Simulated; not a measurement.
Run report: EuFe2As2, geometry relaxation (part 1 of 3)

System: EuFe2As2 (I4/mmm, 5 atoms in the cell).
Method: DFT PBE, spin-orbit coupling, plane waves, PAW.

It belongs to a series of runs on one base structure; here: volume 16.959 Å³/atom. Figures and captions count atoms from 1; the log counts them from 0 in places.

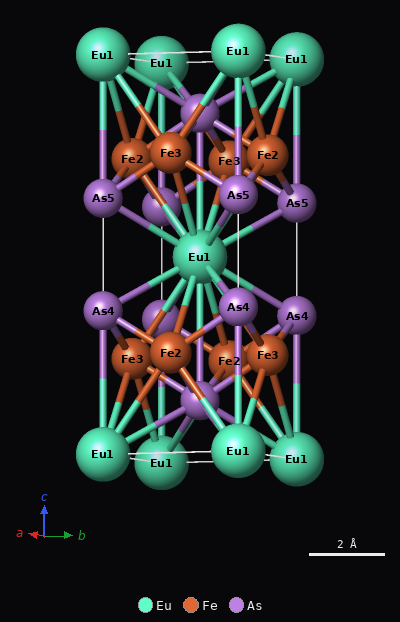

Fig. 1: The structure as given in the input (ball-and-stick view of the cell 2 times as large as that of the calculation, set on its symmetry axes, seen at an oblique angle; atoms are numbered from 1 in the order of the input). An atom can appear more than once, as a periodic image.

The input
```yaml
crystal:
  lattice:
    - [-1.9831152357, 1.9831152357, 5.3903985233]
    - [1.9831152357, -1.9831152357, 5.3903985233]
    - [1.9831152357, 1.9831152357, -5.3903985233]
  atoms:
    - { symbol: Eu, position: [0.0, 0.0, 0.0], spin: 6.92, spin_axis: [0.0, 0.0, 1.0] }
    - { symbol: Fe, position: [0.75, 0.25, 0.5], spin: 0.05, spin_axis: [0.0, 0.0, 1.0] }
    - { symbol: Fe, position: [0.25, 0.75, 0.5], spin: 0.05, spin_axis: [0.0, 0.0, 1.0] }
    - { symbol: As, position: [0.3593242672, 0.3593242672, 0.0] }
    - { symbol: As, position: [0.6406757328, 0.6406757328, 0.0] }
basis:
  ecutwfc: 420
  ecutrho_ratio: 4
kpoints:
  mp_grid: { grid: [10, 10, 10] }
hamiltonian:
  xc: pbe
scf:
  occupations: { method: gaussian, width: 0.05 }
output:
  forces: true
  stress: true
  eigenvalues: true
  populations: true
magnetization:
  noncollinear: true
  spin_orbit: true
relax:
  f_tol: 0.01
  max_steps: 40
  cell: { stress_tol: 0.1, fix: [volume] }
```

Run on 4 threads of Arm Neoverse V2, 24 GiB of memory available, shared host.

Command:
```bash
dft run input.yaml --threads 4 --pin off --max-ram 7168MiB --backend cpu --events-out ev --progress --plain --runs-dir out
```

Output
```
basis.fft_grid_basis auto: the FFT boxes are laid along the combinations [[1, 0, 1], [0, 1, 1], [0, 0, 1]] of the cell's own vectors, 3.966, 3.966 and 6.076 Å long. The dense box has 27×27×45 points. Along the cell's own vectors, as sized, it would have 45×45×45, 2.78 times as many. Of the 8 symmetry operations that the crystal satisfies within crystal.symmetry.tolerance (time reversal apart; of a slab, those that keep its plane) the dense box along the cell's own vectors carries 8, and the one as laid loses 6 of those. basis.fft_grid_basis: typed keeps the cell's own vectors: state it where this run's energies or levels are differenced outside the engine with another run's, or held beside a run that keeps those vectors.
Eu: projections on atomic orbitals take those of the free atom [Kr 4d10] 4f7 5s2 5p6 5d0 6s2, of charge +0.00 (hamiltonian.pseudopotentials.projection_atoms); the dataset's partial waves leave at most 9.9e-4 of an orbital's norm unspanned inside its sphere
Engine: dft, aarch64-unknown-linux-gnu
Pseudopotentials: kind: paw_fr
Pseudopotential: Eu, paw_fr, valence charge 17, recommended cutoff 420 eV (normal), Eu.paw#standard-fr
Pseudopotential: Fe, paw_fr, valence charge 16, recommended cutoff 420 eV (normal), Fe.paw#standard-fr
Pseudopotential: As, paw_fr, valence charge 15, recommended cutoff 420 eV (normal), As.paw#standard-fr
Functional definition: PBE
  parameter kappa = 0.804
  parameter beta = 0.06672455060314922
  exchange = pbe_x(kappa = kappa, mu = beta*pi^2/3)
  correlation = pbe_c(beta = beta)
Crystal: 5 atoms, lattice volume = 84.796 Å³
Basis set: ecut = 420 eV, 1647 PW (Γ), FFT grids on a1+a3, a2+a3, a3, exchange–correlation on 54×54×90 points (8 copies of the dense FFT grid, shifted against one another)
Bands: 96, of which v1, the nominal top of the filled ones, is band 79 counted from 1 (78 counted from 0)
Symmetry: 8 space group operations + 8 with time reversal
Magnetic group: BNS 139.537 (UNI 1197), of the structure as read, at distance tolerance 4.4e-5 Å
k-points: 102 of 1000 (time reversal used)
Projection manifold: j_resolved (fully-relativistic pseudo-atomic orbitals)
Non-local potential: Eu, projectors of the file, l = 0: 3, l = 1: 4, l = 2: 4, l = 3: 6
Non-local potential: Fe, projectors of the file, l = 0: 3, l = 1: 4, l = 2: 6, l = 3: 2
Non-local potential: As, projectors of the file, l = 0: 2, l = 1: 4, l = 2: 6, l = 3: 2
PAW form: soft (Blöchl's): semilocal exchange-correlation on the pseudo side does not see the compensation charge
PAW one-centre angular grid: Eu, 590 points (default); XC on 64 Gauss nodes
PAW one-centre angular grid: Fe, 590 points (default); XC on 64 Gauss nodes
PAW one-centre angular grid: As, 590 points (default); XC on 64 Gauss nodes
Initial density: superposition of atomic densities (chi_scale 0.1, normalization cell)
Starting moments: Σ|m| = 7.02 μB on 3 of 5 sites
Initial wavefunctions: pseudopotential atomic-orbital guess
Functional: x = pbe(κ = 0.804, μ = 0.2195149727645171), c = pbe(β = 0.06672455060314922)
SCF iter   1: F=—  HF=-27452.599382 eV  |F-HF|=—  |Δ(HF+E_count)|=         —  Δρ=2.31e-1  dr2=5.82e1  dr2_m=1.04e1  ethr=3.10e-3  |M|=5.77e0 ∫|m|=5.80e0 μB  |m|>n=0.0e0 m-floor=0.0e0 τ_xc=2.9e-15 mc-row=0.0e0  β_m=0.30  ⟨swp⟩=5.8  Hψ=43215  notcnv=0  defer=43
preconditioner: auto → Kerker (q_TF=auto, 2.696 Å⁻¹)  [metal: Δε(μ)=0.001 eV  Ē_g=7.599 eV  σ=0.050 eV  W_gap=0.01  n_scr=32 (ndim 8)  ℏωp=25.8 eV  f_vac=0.000  D(μ)=14.03/eV (n_scr^D=228)]
spin=Noncollinear: Kerker preconditioning applied to the charge; magnetization (m_x, m_y, m_z) channels mix plain (no charge-response kernel on spin).
SCF iter   2: F=—  HF=-27463.240055 eV  |F-HF|=—  |Δ(HF+E_count)|=    1.06e1  Δρ=9.12e-1  dr2=8.08e2  dr2_m=2.58e1  ethr=3.10e-3  |M|=8.25e-1 ∫|m|=9.06e-1 μB  |m|>n=0.0e0 m-floor=0.0e0 τ_xc=8.6e-4 mc-row=0.0e0  β_m=0.30  ⟨swp⟩=3.9  Hψ=24730  notcnv=0  defer=760
SCF iter   3: F=—  HF=-27453.767221 eV  |F-HF|=—  |Δ(HF+E_count)|=    9.47e0  Δρ=4.54e-1  dr2=2.30e2  dr2_m=1.08e0  ethr=3.10e-3  |M|=2.69e0 ∫|m|=2.77e0 μB  |m|>n=0.0e0 m-floor=0.0e0 τ_xc=7.6e-4 mc-row=0.0e0  β_m=0.30  ⟨swp⟩=4.1  Hψ=21573  notcnv=0  defer=990
SCF iter   4: F=—  HF=-27450.807087 eV  |F-HF|=—  |Δ(HF+E_count)|=    2.96e0  Δρ=3.91e-1  dr2=2.81e0  dr2_m=2.96e1  ethr=3.10e-3  |M|=6.45e0 ∫|m|=6.53e0 μB  |m|>n=0.0e0 m-floor=0.0e0 τ_xc=1.3e-3 mc-row=0.0e0  β_m=0.30  ⟨swp⟩=4.9  Hψ=15884  notcnv=0  defer=631
SCF iter   5: F=—  HF=-27451.453999 eV  |F-HF|=—  |Δ(HF+E_count)|=   6.47e-1  Δρ=3.25e-1  dr2=9.67e-1  dr2_m=2.05e1  ethr=3.10e-3  |M|=6.88e0 ∫|m|=7.01e0 μB  |m|>n=0.0e0 m-floor=0.0e0 τ_xc=1.1e-3 mc-row=0.0e0  β_m=0.30  ⟨swp⟩=2.5  Hψ=14853  notcnv=0  defer=1113
SCF iter   6: F=—  HF=-27452.160538 eV  |F-HF|=—  |Δ(HF+E_count)|=   7.07e-1  Δρ=2.43e-1  dr2=1.89e0  dr2_m=1.15e1  ethr=1.22e-3  |M|=7.00e0 ∫|m|=7.15e0 μB  |m|>n=0.0e0 m-floor=0.0e0 τ_xc=9.2e-4 mc-row=0.0e0  β_m=0.30  ⟨swp⟩=3.3  Hψ=12630  notcnv=0  defer=1114
SCF iter   7: F=—  HF=-27452.430727 eV  |F-HF|=—  |Δ(HF+E_count)|=   2.70e-1  Δρ=1.79e-1  dr2=1.13e0  dr2_m=6.25e0  ethr=1.22e-3  |M|=6.98e0 ∫|m|=7.15e0 μB  |m|>n=0.0e0 m-floor=0.0e0 τ_xc=8.3e-4 mc-row=0.0e0  β_m=0.30  ⟨swp⟩=2.5  Hψ=12046  notcnv=0  defer=1067
SCF iter   8: F=—  HF=-27452.551633 eV  |F-HF|=—  |Δ(HF+E_count)|=   1.21e-1  Δρ=1.31e-1  dr2=1.01e0  dr2_m=3.35e0  ethr=1.22e-3  |M|=6.99e0 ∫|m|=7.17e0 μB  |m|>n=0.0e0 m-floor=0.0e0 τ_xc=7.9e-4 mc-row=0.0e0  β_m=0.30  ⟨swp⟩=2.8  Hψ=9644  notcnv=0  defer=1067
Mixer restart at iter 8: flushing history
spin-set hold released at iteration 8 (site moments contracting): the magnetisation degrees of freedom join the quasi-Newton model from the next iteration; the mixer history was flushed
SCF iter   9: F=—  HF=-27452.670487 eV  |F-HF|=—  |Δ(HF+E_count)|=   1.19e-1  Δρ=7.45e-2  dr2=5.18e0  dr2_m=5.13e-2  ethr=1.22e-3  |M|=6.24e0 ∫|m|=6.42e0 μB  |m|>n=0.0e0 m-floor=0.0e0 τ_xc=7.7e-4 mc-row=0.0e0  β_m=0.27  ⟨swp⟩=3.5  Hψ=16403  notcnv=0  defer=1067
SCF iter  10: F=—  HF=-27452.835623 eV  |F-HF|=—  |Δ(HF+E_count)|=   1.65e-1  Δρ=1.01e-1  dr2=2.47e0  dr2_m=1.99e0  ethr=1.22e-3  |M|=7.04e0 ∫|m|=7.25e0 μB  |m|>n=0.0e0 m-floor=0.0e0 τ_xc=8.3e-4 mc-row=0.0e0  β_m=0.13  ⟨swp⟩=3.1  Hψ=16726  notcnv=0  defer=1047
SCF iter  11: F=—  HF=-27452.690190 eV  |F-HF|=—  |Δ(HF+E_count)|=   1.45e-1  Δρ=7.47e-2  dr2=1.04e0  dr2_m=1.09e0  ethr=1.22e-3  |M|=6.99e0 ∫|m|=7.20e0 μB  |m|>n=0.0e0 m-floor=0.0e0 τ_xc=8.3e-4 mc-row=0.0e0  β_m=0.19  ⟨swp⟩=2.7  Hψ=11104  notcnv=0  defer=1049
SCF iter  12: F=—  HF=-27452.691119 eV  |F-HF|=—  |Δ(HF+E_count)|=   9.29e-4  Δρ=3.36e-2  dr2=8.00e-1  dr2_m=2.19e-1  ethr=1.22e-3  |M|=6.97e0 ∫|m|=7.20e0 μB  |m|>n=0.0e0 m-floor=0.0e0 τ_xc=8.7e-4 mc-row=0.0e0  β_m=0.26  ⟨swp⟩=2.0  Hψ=10682  notcnv=0  defer=1047
SCF iter  13: F=—  HF=-27452.650845 eV  |F-HF|=—  |Δ(HF+E_count)|=   4.03e-2  Δρ=2.07e-2  dr2=4.14e-1  dr2_m=7.85e-2  ethr=1.01e-3  |M|=6.93e0 ∫|m|=7.17e0 μB  |m|>n=0.0e0 m-floor=0.0e0 τ_xc=8.8e-4 mc-row=0.0e0  β_m=0.46  ⟨swp⟩=2.6  Hψ=9401  notcnv=0  defer=1047
SCF iter  14: F=—  HF=-27452.636101 eV  |F-HF|=—  |Δ(HF+E_count)|=   1.47e-2  Δρ=1.63e-2  dr2=2.57e-1  dr2_m=5.03e-2  ethr=5.24e-4  |M|=6.91e0 ∫|m|=7.15e0 μB  |m|>n=0.0e0 m-floor=0.0e0 τ_xc=9.0e-4 mc-row=0.0e0  β_m=0.45  ⟨swp⟩=1.5  Hψ=10701  notcnv=0  defer=1049
SCF iter  15: F=—  HF=-27452.619682 eV  |F-HF|=—  |Δ(HF+E_count)|=   1.64e-2  Δρ=7.88e-3  dr2=6.22e-2  dr2_m=1.13e-2  ethr=3.26e-4  |M|=6.86e0 ∫|m|=7.11e0 μB  |m|>n=0.0e0 m-floor=0.0e0 τ_xc=9.3e-4 mc-row=0.0e0  β_m=0.43  ⟨swp⟩=2.4  Hψ=10261  notcnv=0  defer=1050
SCF iter  16: F=—  HF=-27452.616013 eV  |F-HF|=—  |Δ(HF+E_count)|=   3.67e-3  Δρ=1.66e-3  dr2=3.01e-3  dr2_m=5.37e-4  ethr=7.87e-5  |M|=6.82e0 ∫|m|=7.07e0 μB  |m|>n=0.0e0 m-floor=0.0e0 τ_xc=9.6e-4 mc-row=0.0e0  β_m=0.56  ⟨swp⟩=2.2  Hψ=13814  notcnv=0  defer=1048
SCF iter  17: F=—  HF=-27452.615867 eV  |F-HF|=—  |Δ(HF+E_count)|=   1.46e-4  Δρ=2.86e-4  dr2=5.79e-5  dr2_m=9.85e-6  ethr=3.81e-6  |M|=6.80e0 ∫|m|=7.06e0 μB  |m|>n=0.0e0 m-floor=0.0e0 τ_xc=9.9e-4 mc-row=0.0e0  β_m=0.60  ⟨swp⟩=1.9  Hψ=13051  notcnv=0  defer=1043
SCF iter  18: F=—  HF=-27452.615713 eV  |F-HF|=—  |Δ(HF+E_count)|=   1.54e-4  Δρ=1.66e-4  dr2=2.73e-5  dr2_m=4.79e-6  ethr=7.33e-8  |M|=6.81e0 ∫|m|=7.06e0 μB  |m|>n=0.0e0 m-floor=0.0e0 τ_xc=1.0e-3 mc-row=0.0e0  β_m=0.74  ⟨swp⟩=2.2  Hψ=15970  notcnv=0  defer=1044
SCF iter  19: F=—  HF=-27452.615718 eV  |F-HF|=—  |Δ(HF+E_count)|=   4.68e-6  Δρ=2.08e-4  dr2=3.33e-5  dr2_m=5.95e-6  ethr=3.45e-8  |M|=6.81e0 ∫|m|=7.06e0 μB  |m|>n=0.0e0 m-floor=0.0e0 τ_xc=1.0e-3 mc-row=0.0e0  β_m=0.53  ⟨swp⟩=2.0  Hψ=14059  notcnv=0  defer=1044
SCF iter  20: F=—  HF=-27452.615715 eV  |F-HF|=—  |Δ(HF+E_count)|=   2.85e-6  Δρ=4.99e-5  dr2=1.09e-6  dr2_m=4.86e-7  ethr=3.45e-8  |M|=6.81e0 ∫|m|=7.06e0 μB  |m|>n=0.0e0 m-floor=0.0e0 τ_xc=1.0e-3 mc-row=0.0e0  β_m=0.49  ⟨swp⟩=2.0  Hψ=12112  notcnv=0  defer=1044
SCF iter  21: F=—  HF=-27452.615715 eV  |F-HF|=—  |Δ(HF+E_count)|=   7.00e-8  Δρ=8.19e-5  dr2=6.59e-6  dr2_m=1.30e-6  ethr=1.38e-9  |M|=6.80e0 ∫|m|=7.06e0 μB  |m|>n=0.0e0 m-floor=0.0e0 τ_xc=1.0e-3 mc-row=0.0e0  β_m=0.49  ⟨swp⟩=2.0  Hψ=16427  notcnv=0  defer=1044
SCF iter  22: F=—  HF=-27452.615715 eV  |F-HF|=—  |Δ(HF+E_count)|=   2.28e-7  Δρ=2.96e-5  dr2=7.81e-7  dr2_m=1.59e-7  ethr=1.38e-9  |M|=6.81e0 ∫|m|=7.06e0 μB  |m|>n=0.0e0 m-floor=0.0e0 τ_xc=1.0e-3 mc-row=0.0e0  β_m=0.55  ⟨swp⟩=2.0  Hψ=15514  notcnv=0  defer=1044
SCF iter  23: F=-27452.615715 eV  HF=-27452.615715 eV  |F-HF|=1.58e-8  |Δ(HF+E_count)|=   3.21e-8  Δρ=7.31e-6  dr2=1.91e-8  dr2_m=1.07e-8  ethr=1.27e-10  |M|=6.81e0 ∫|m|=7.06e0 μB  |m|>n=0.0e0 m-floor=0.0e0 τ_xc=1.0e-3 mc-row=0.0e0  ⟨swp⟩=14.5  Hψ=55085  notcnv=0
SCF 1 converged in 23 iterations: F = -27452.615715 eV  dr2 = 1.91e-8
  greatest PAW one-centre occupation: 1.000 electrons in one spin orbital (limit 2), on the Fe atom at site 2 (counted from 0), in its partial waves of l = 1
relax step   1: F+E_penalty+E_count = -27452.61571482 eV  Δ(F+E_penalty+E_count) = +0.000e0 eV  max|allowed force component| = 4.980e-2 eV/Å  Δτ_max = 0.0000 Å  P = +0.225 GPa  Ω = 84.796 Å³  fix = [volume]  reactions: volume +0.225 GPa  (23 SCF iters, dr2 threshold 1.00e-7 eV, accepted)
Basis set: ecut = 420 eV, 1645 PW (Γ), FFT grids on a1+a3, a2+a3, a3, exchange–correlation on 54×54×90 points (8 copies of the dense FFT grid, shifted against one another)
Projection manifold: j_resolved (fully-relativistic pseudo-atomic orbitals)
Initial density: handed on by an earlier stage of this run
Starting moments: Σ|m| = 7.02 μB on 3 of 5 sites; this step starts from the density that it was given
Initial wavefunctions: those handed on with the density
iter 1 solved again at ethr=6.31e-8 eV; its pass at ethr=3.10e-3 eV (dr2=4.99e-5 eV) is discarded
SCF iter   1: F=—  HF=-27452.616058 eV  |F-HF|=—  |Δ(HF+E_count)|=         —  Δρ=5.58e-4  dr2=5.44e-5  dr2_m=6.04e-5  ethr=6.31e-8  |M|=6.80e0 ∫|m|=7.06e0 μB  |m|>n=0.0e0 m-floor=0.0e0 τ_xc=1.0e-3 mc-row=0.0e0  β_m=0.30  ⟨swp⟩=3.6  Hψ=47856  notcnv=0
preconditioner: auto → Kerker (q_TF=auto, 2.696 Å⁻¹)  [metal: Δε(μ)=0.003 eV  Ē_g=7.972 eV  σ=0.050 eV  W_gap=0.03  n_scr=32 (ndim 8)  ℏωp=25.8 eV  f_vac=0.000  D(μ)=3.95/eV (n_scr^D=32)]
spin=Noncollinear: Kerker preconditioning applied to the charge; magnetization (m_x, m_y, m_z) channels mix plain (no charge-response kernel on spin).
SCF iter   2: F=—  HF=-27452.616074 eV  |F-HF|=—  |Δ(HF+E_count)|=   1.59e-5  Δρ=4.17e-4  dr2=1.01e-4  dr2_m=3.37e-5  ethr=6.31e-8  |M|=6.81e0 ∫|m|=7.06e0 μB  |m|>n=0.0e0 m-floor=0.0e0 τ_xc=1.0e-3 mc-row=0.0e0  β_m=0.35  ⟨swp⟩=2.0  Hψ=13819  notcnv=0
SCF iter   3: F=—  HF=-27452.616092 eV  |F-HF|=—  |Δ(HF+E_count)|=   1.79e-5  Δρ=5.99e-4  dr2=2.96e-4  dr2_m=6.81e-5  ethr=6.31e-8  |M|=6.80e0 ∫|m|=7.06e0 μB  |m|>n=0.0e0 m-floor=0.0e0 τ_xc=1.0e-3 mc-row=0.0e0  β_m=0.09  ⟨swp⟩=2.5  Hψ=14281  notcnv=0  recentre
SCF iter   4: F=—  HF=-27452.616079 eV  |F-HF|=—  |Δ(HF+E_count)|=   1.25e-5  Δρ=2.61e-4  dr2=1.89e-5  dr2_m=1.32e-5  ethr=6.31e-8  |M|=6.81e0 ∫|m|=7.06e0 μB  |m|>n=0.0e0 m-floor=0.0e0 τ_xc=1.0e-3 mc-row=0.0e0  β_m=0.17  ⟨swp⟩=2.8  Hψ=11430  notcnv=0
SCF iter   5: F=—  HF=-27452.616085 eV  |F-HF|=—  |Δ(HF+E_count)|=   5.84e-6  Δρ=4.52e-5  dr2=2.64e-6  dr2_m=1.65e-7  ethr=2.39e-8  |M|=6.80e0 ∫|m|=7.06e0 μB  |m|>n=0.0e0 m-floor=0.0e0 τ_xc=1.0e-3 mc-row=0.0e0  β_m=0.39  ⟨swp⟩=2.0  Hψ=16192  notcnv=0
SCF iter   6: F=—  HF=-27452.616085 eV  |F-HF|=—  |Δ(HF+E_count)|=   5.29e-7  Δρ=2.70e-5  dr2=9.68e-7  dr2_m=1.42e-7  ethr=3.34e-9  |M|=6.81e0 ∫|m|=7.06e0 μB  |m|>n=0.0e0 m-floor=0.0e0 τ_xc=1.0e-3 mc-row=0.0e0  β_m=0.50  ⟨swp⟩=2.0  Hψ=16809  notcnv=0
SCF iter   7: F=-27452.616085 eV  HF=-27452.616085 eV  |F-HF|=1.69e-8  |Δ(HF+E_count)|=   6.80e-8  Δρ=6.75e-6  dr2=5.97e-8  dr2_m=6.45e-9  ethr=1.96e-10  |M|=6.80e0 ∫|m|=7.06e0 μB  |m|>n=0.0e0 m-floor=0.0e0 τ_xc=1.0e-3 mc-row=0.0e0  ⟨swp⟩=13.3  Hψ=72029  notcnv=0
SCF 2 converged in 7 iterations: F = -27452.616085 eV  dr2 = 5.97e-8
relax step   2: F+E_penalty+E_count = -27452.61608464 eV  Δ(F+E_penalty+E_count) = -3.698e-4 eV  max|allowed force component| = 1.657e-2 eV/Å  Δτ_max = 0.0026 Å  P = +0.067 GPa  Ω = 84.796 Å³  energy of the carried Pulay correction = +2.165e-17 eV  fix = [volume]  reactions: volume +0.067 GPa  (7 SCF iters, dr2 threshold 1.55e-7 eV, accepted)
Projection manifold: j_resolved (fully-relativistic pseudo-atomic orbitals)
iter 1 solved again at ethr=1.76e-7 eV; its pass at ethr=3.10e-3 eV (dr2=1.39e-4 eV) is discarded
```

Timing: the PBE fixed-volume relaxation with spin-orbit coupling behind this (5 atoms in its input) took 6.7 min of wall time on 4 threads of Arm Neoverse V2. The machine was shared, and the program was a development build.
